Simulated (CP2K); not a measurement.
# GFN2-xTB run of C2H7FSi2 (SMILES C=C[SiH2][SiH2]F)

Aim: the vertical electron affinity of C2H7FSi2 at GFN2-xTB, from 2 runs. 

Program for the calculation: CP2K 2026.2.

5 further runs of the same task are left out: 3 that didn't finish, 2 set aside as unsound or not needed.

### 1 The molecule

C2H7FSi2: 12 atoms, total charge 0, spin state singlet. SMILES: `C=C[SiH2][SiH2]F`. The coordinates come from a PBE0-D4/def2-TZVP relaxation. This is one conformer, not always the lowest.

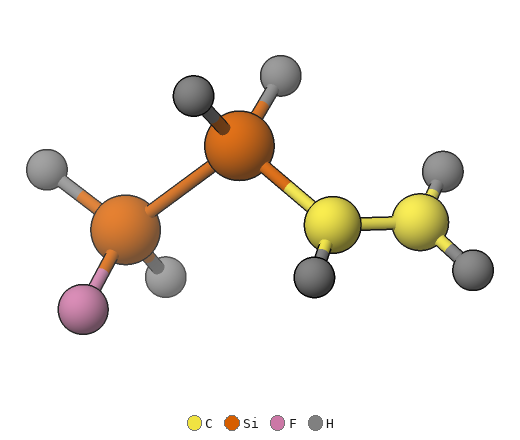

The structure, seen from a chosen angle (carbon yellow, silicon orange, fluorine pink, hydrogen grey).

### 2 Energy and forces at GFN2-xTB

Input file molecule.xyz:

```xyz
12

C     -1.792900     1.335000     0.708900
C     -0.639700     1.222500     0.055300
Si     0.738100     0.094400     0.593300
Si     1.054200    -1.629700    -0.967200
F      1.365600    -0.988300    -2.410200
H     -1.989300     0.783300     1.623900
H     -2.591300     1.984700     0.361300
H     -0.505100     1.802100    -0.856700
H      2.017400     0.843800     0.739700
H      0.386000    -0.525000     1.902300
H     -0.166000    -2.468600    -1.105800
H      2.199900    -2.509200    -0.610600
```

Input file calc.py:

```python
import numpy as np
from ase.io import read
from ase.calculators.cp2k import CP2K

atoms = read("molecule.xyz")
atoms.set_cell([14.8, 14.5, 14.3])
atoms.center()
cp2k_input = """
&FORCE_EVAL
 METHOD Quickstep
 &DFT
  CHARGE 0
  MULTIPLICITY 1
  &QS
   METHOD XTB
   EPS_DEFAULT 1.0E-10
   &XTB
    GFN_TYPE TBLITE
    &TBLITE
     METHOD GFN2
    &END TBLITE
    CHECK_ATOMIC_CHARGES F
   &END XTB
  &END QS
  &POISSON
   PERIODIC NONE
   POISSON_SOLVER ANALYTIC
  &END POISSON
  &SCF
   SCF_GUESS ATOMIC
   EPS_SCF 1.0E-07
   MAX_SCF 150
   ADDED_MOS 2
   &DIAGONALIZATION
    ALGORITHM STANDARD
   &END DIAGONALIZATION
   &MIXING
    METHOD DIRECT_P_MIXING
    ALPHA 0.4
   &END MIXING
   &SMEAR ON
    METHOD FERMI_DIRAC
    ELECTRONIC_TEMPERATURE [K] 300
   &END SMEAR
  &END SCF
  &PRINT
   &MOMENTS
    PERIODIC F
    REFERENCE COM
    MAX_MOMENT 1
   &END MOMENTS
   &MO ON
    ENERGIES T
    OCCUPATION_NUMBERS T
    NDIGITS 6
    &EACH
     QS_SCF 0
    &END EACH
    ADD_LAST NUMERIC
   &END MO
   &HIRSHFELD OFF
   &END HIRSHFELD
  &END PRINT
 &END DFT
 &SUBSYS
 &END SUBSYS
&END FORCE_EVAL
"""
calculator = CP2K(command="cp2k.psmp -s", label="calc", inp=cp2k_input, basis_set=None, basis_set_file=None, potential_file=None, pseudo_potential=None, xc=None, cutoff=None, max_scf=None, charge=None, uks=False,
            force_eval_method=None, print_level="LOW", poisson_solver=None, stress_tensor=False)
atoms.calc = calculator
print("E / eV:", round(atoms.get_potential_energy(), 6))
forces = atoms.get_forces()
print(np.array2string(forces, precision=5, suppress_small=True))
print("largest force / (eV/A): %.4f" % np.linalg.norm(forces, axis=1).max())
```

Launch:

```sh
OMP_NUM_THREADS=1 python calc.py
```

What it wrote:

```text
E / eV: -436.694777
[[ 0.03414  0.07102 -0.12112]
 [-0.51843  0.34364  0.0998 ]
 [ 0.69151 -0.72175 -0.05385]
 [-0.24712 -0.1766   0.90538]
 [ 0.02312 -0.13775 -0.07956]
 [ 0.05578  0.15662 -0.24874]
 [ 0.113   -0.15685  0.11193]
 [-0.02154 -0.08614  0.14348]
 [-0.33854 -0.03107  0.0701 ]
 [ 0.09991  0.24172 -0.26705]
 [ 0.44158  0.21724 -0.2099 ]
 [-0.33343  0.2799  -0.35046]]
largest force / (eV/A): 1.0010
```

calc.out, shortened:

```text
CP2K| version string:                                       CP2K version 2026.2
[...]
 GLOBAL| Method name                                                        CP2K
[...]
 GLOBAL| Run type                                                   ENERGY_FORCE
[...]
 *** WARNING in qs_kind_types.F:2330 :: Information provided in the input ***
 *** file regarding BASIS for KIND <C> will be ignored!                   ***
 *** WARNING in qs_kind_types.F:2330 :: Information provided in the input ***
 *** file regarding BASIS for KIND <Si> will be ignored!                  ***
 *** WARNING in qs_kind_types.F:2330 :: Information provided in the input ***
 *** file regarding BASIS for KIND <F> will be ignored!                   ***
 *** WARNING in qs_kind_types.F:2330 :: Information provided in the input ***
 *** file regarding BASIS for KIND <H> will be ignored!                   ***
[...]
  *** SCF run converged in    20 steps ***
[...]
 ENERGY| Total FORCE_EVAL ( QS ) energy [hartree]            -16.048238465626543
[...]
```

Wall time 1.3 s (1 thread of Intel Xeon 6975P-C (Granite Rapids), shared host); peak memory 0.19 GiB.

### 3 The doublet anion at the same level

molecule.xyz is that of step 2.

calc.py, as its differences from that of step 2:

```diff
@@ -7,3 +7,3 @@
 atoms.center()
-cp2k_input = """
+template = """
 &FORCE_EVAL
@@ -11,4 +11,5 @@
  &DFT
-  CHARGE 0
-  MULTIPLICITY 1
+  CHARGE -1
+  MULTIPLICITY 2
+  UKS T
   &QS
@@ -32,3 +33,3 @@
    MAX_SCF 150
-   ADDED_MOS 2
+   ADDED_MOS 8
    &DIAGONALIZATION
@@ -68,5 +69,5 @@
 """
-calculator = CP2K(command="cp2k.psmp -s", label="calc", inp=cp2k_input, basis_set=None, basis_set_file=None, potential_file=None, pseudo_potential=None, xc=None, cutoff=None, max_scf=None, charge=None, uks=False,
+calc = CP2K(command="cp2k.psmp -s", label="job", inp=template, basis_set=None, basis_set_file=None, potential_file=None, pseudo_potential=None, xc=None, cutoff=None, max_scf=None, charge=None, uks=False,
             force_eval_method=None, print_level="LOW", poisson_solver=None, stress_tensor=False)
-atoms.calc = calculator
+atoms.calc = calc
 print("E / eV:", round(atoms.get_potential_energy(), 6))
```

Launch:

```sh
OMP_NUM_THREADS=1 python calc.py
```

What it wrote:

```text
E / eV: -440.142899
[[-2.83345  0.41438  1.28723]
 [ 3.30702 -0.44741 -0.44394]
 [-1.22555  0.18927 -1.18491]
 [-0.23176  0.20278  2.29688]
 [ 0.2581   0.00121 -0.73226]
 [-0.0087   0.14548 -0.12792]
 [-0.15009 -0.12387  0.02892]
 [-0.00041 -0.0513  -0.02442]
 [ 0.33423 -0.00827  0.04173]
 [ 0.15482  0.04692 -0.05538]
 [ 0.41027 -0.01726 -0.29142]
 [-0.01448 -0.35193 -0.79452]]
largest force / (eV/A): 3.3665
```

job.out, shortened:

```text
CP2K| version string:                                       CP2K version 2026.2
[...]
 GLOBAL| Method name                                                        CP2K
[...]
 GLOBAL| Run type                                                   ENERGY_FORCE
[...]
 *** WARNING in qs_kind_types.F:2330 :: Information provided in the input ***
 *** file regarding BASIS for KIND <C> will be ignored!                   ***
 *** WARNING in qs_kind_types.F:2330 :: Information provided in the input ***
 *** file regarding BASIS for KIND <Si> will be ignored!                  ***
 *** WARNING in qs_kind_types.F:2330 :: Information provided in the input ***
 *** file regarding BASIS for KIND <F> will be ignored!                   ***
 *** WARNING in qs_kind_types.F:2330 :: Information provided in the input ***
 *** file regarding BASIS for KIND <H> will be ignored!                   ***
[...]
  *** SCF run converged in    35 steps ***
[...]
 ENERGY| Total FORCE_EVAL ( QS ) energy [hartree]            -16.174954611940780
[...]
```

It took 1.5 s on 1 thread of Intel Xeon 6975P-C (Granite Rapids), shared host; peak memory 0.19 GiB.

### 4 Outcome

Level: GFN2-xTB.

| quantity | value |
| --- | --- |
| singlet C2H7FSi2: total energy | -16.04824 Eh |
| singlet C2H7FSi2: dipole moment (from atomic charges alone) | 1.45 D |
| singlet C2H7FSi2: HOMO energy | -9.94 eV |
| singlet C2H7FSi2: LUMO energy | -6.44 eV |
| singlet C2H7FSi2: HOMO–LUMO gap | 3.51 eV |
| doublet anion: total energy | -16.17495 Eh |
| doublet anion: HOMO energy (highest over α and β) | -0.59 eV |
| doublet anion: LUMO energy (lowest over α and β) | -0.31 eV |
| vertical electron affinity (to the doublet anion) | 3.448 eV |

In words: At fixed nuclei the extra electron is bound by 3.45 eV (80 kcal/mol). A minimal valence basis can't be trusted even for the sign of an electron affinity. No empirical shift is applied, and without it xTB methods put this difference several eV too high. The dipole (singlet C2H7FSi2) comes from point charges on the atoms alone, without atomic dipoles, so it is partial.
